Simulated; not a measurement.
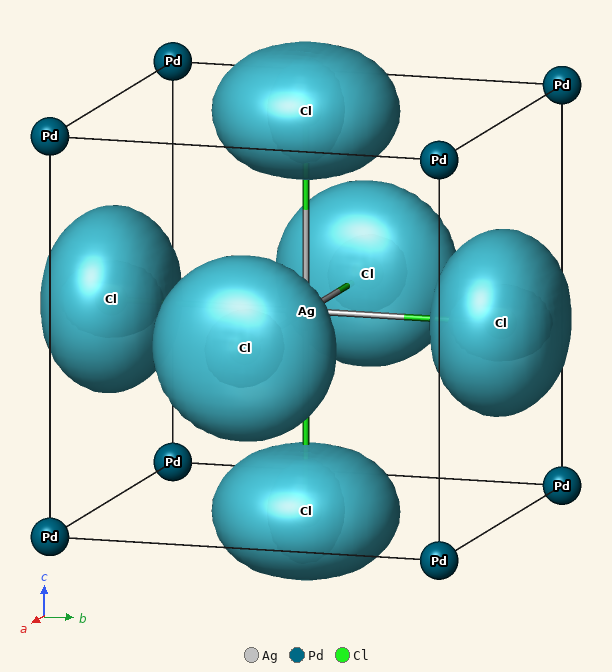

*AgPdCl3. Isosurface of the electron localisation function at 0.8 (cyan), seen slightly off an axis. Core shells and regions of very low density are left out. Sticks mark near contacts.*

Space group Pm-3m; started from the cubic perovskite_221 prototype, which need not be the ambient phase; spin-polarised.

Computed with an electronic-structure code, DFT PBE, scalar-relativistic, plane waves, PAW.

Core electrons are frozen (PAW), and the valence fields are smoothed inside the atomic spheres.

The calculation's input:

```
crystal:
  lattice:
    - [5.0004157003, 0.0, 0.0]
    - [0.0, 5.0004157003, 0.0]
    - [0.0, 0.0, 5.0004157003]
  atoms:
    - { symbol: Ag, position: [0.5, 0.5, 0.5] }
    - { symbol: Pd, position: [0.0, 0.0, 0.0], spin: 0.88 }
    - { symbol: Cl, position: [0.0, 0.5, 0.5] }
    - { symbol: Cl, position: [0.5, 0.0, 0.5] }
    - { symbol: Cl, position: [0.5, 0.5, 0.0] }
basis:
  ecutwfc: 420
kpoints:
  mp_grid: { grid: [8, 8, 8] }
hamiltonian:
  xc: pbe
scf:
  occupations: { method: gaussian, width: 0.1 }
output:
  forces: true
  stress: true
  eigenvalues: true
  populations: true
  write_density: true
  write_potential: true
  elf: true
  volumetric_format: npy
magnetization:
  spin_polarized: true
relax:
  adjacent_minimum: "off"
  f_tol: 0.01
  max_steps: 80
  cell: { stress_tol: 0.05 }
```

Launched as:

```sh
dft run input.yaml --threads 1 --pin off --max-ram 2560MiB --backend cpu --events-out ev --progress --plain --runs-dir out
```

Below, planes, directions and counts refer to the conventional cell (a = 5.00 Å, b = 5.00 Å, c = 5.00 Å, α = 90.00°, β = 90.00°, γ = 90.00°).

Identify the bonds, lone pairs and shells in this picture.

The surface consists of three regions wrapped around Cl (the valence shell of each), counted in one cell of 5 atoms. Regions shared between cells count once.

Values along some short contacts:
Ag–Cl (2.50 Å): the ELF peaks at about 0.80 in the valence shell of Cl, 0.8 Å from its nucleus, and drops to about 0.15 between the two atoms (no localised pair shows between them). Pd–Cl (3.54 Å): the ELF is about 0.05 at the midpoint (no shared electron pair shows on this line).

Cost: the PBE cell relaxation behind this (5 atoms in its input) took 57 s (wall time) on one thread of Arm Neoverse V1, with a peak memory of 0.54 GiB. The host was shared with other jobs. The program was a development build.
